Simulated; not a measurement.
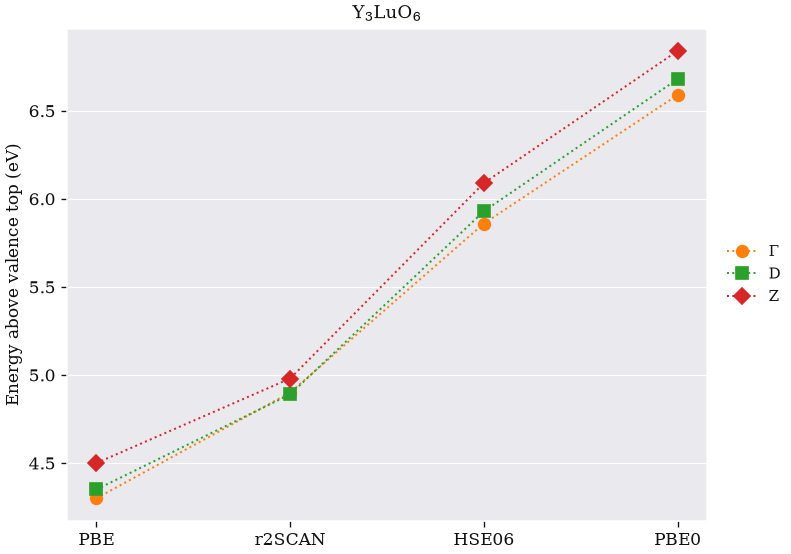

Lowest conduction level at each named k point, counted from the valence-band top at Γ, by several methods on one cell of Y₃LuO₆, space group Pm, 10 atoms in the cell, relaxed with r2SCAN; a = 5.82 Å, b = 3.64 Å, c = 6.29 Å, α = 90.00°, β = 89.92°, γ = 90.00°. All runs are without spin-orbit coupling and carry no moments. In reduced coordinates of the cell that was run, D is (0, −0.5, −0.5) and Z is (0, −0.5, 0). The smallest gap lies off these points.

Question: Does PBE0 shift these levels rigidly from PBE?

Answer: The shifts are +2.29 eV at Γ, +2.33 eV at D and +2.34 eV at Z, and at points that aren't plotted +2.33 eV (Y), +2.37 eV (X), +2.40 eV (C), +2.39 eV (A) and +2.42 eV (E): over the named points that both runs hold, a spread of 0.13 eV on a mean of 2.36 eV, so one shift describes them well.

Question: How do the methods rank at Γ?

Answer: From low to high: PBE 4.30, r2SCAN 4.90, HSE06 5.86, PBE0 6.59 eV.

```
method  program  Γ (eV)  D (eV)  Z (eV)
   PBE  unnamed    4.30    4.35    4.50
r2SCAN  unnamed    4.90    4.89    4.98
 HSE06  unnamed    5.86    5.93    6.09
  PBE0  unnamed    6.59    6.68    6.84
```

Settings. PBE: built-in PAW set, 4×8×4 k mesh, 420 eV cutoff, Fermi-Dirac smearing of 0.02 eV. r2SCAN: built-in PAW set, 4×8×4 k mesh, 500 eV cutoff, fixed occupations. HSE06: built-in PAW set, 4×4×2 k mesh, 420 eV cutoff, fixed occupations. PBE0: built-in PAW set, 4×4×2 k mesh, 420 eV cutoff, fixed occupations.

Spin-orbit coupling is left out, which matters for Lu. The cell was built by a generator and needn't be a form met in nature. r2SCAN, HSE06 and PBE0: the PAW data sets were made with another functional. LDA, GGA and most meta-GGA functionals understate gaps. PBE and r2SCAN: semilocal functionals put the filled 4f levels of Lu too high. HSE06 and PBE0: the k mesh is coarse, so the values aren't converged, least of all with exact exchange. Over all k points computed the smallest gap is 4.23 eV in PBE, 4.70 eV in r2SCAN, 5.80 eV in HSE06 and 6.55 eV in PBE0. In reduced coordinates of the cell that was run, Y is (0, 0, −0.5), X is (−0.5, 0, 0), C is (−0.5, 0, −0.5), A is (−0.5, −0.5, 0) and E is (−0.5, −0.5, −0.5).

Wall time of the runs with 10 atoms in the input: PBE band structure, 30 s; r2SCAN single point, 39 s; PBE0 single point, 2.3 min; HSE06 single point, 2.4 min. They ran on 4 threads of Arm Neoverse V1. Launch command: `dft run input.yaml --threads 4 --pin off --max-ram 6451MiB --backend cpu --events-out ev --progress --plain --runs-dir out`. The times give a sense of scale, and aren't a controlled comparison. The hosts were shared with other jobs. The program was a development build.
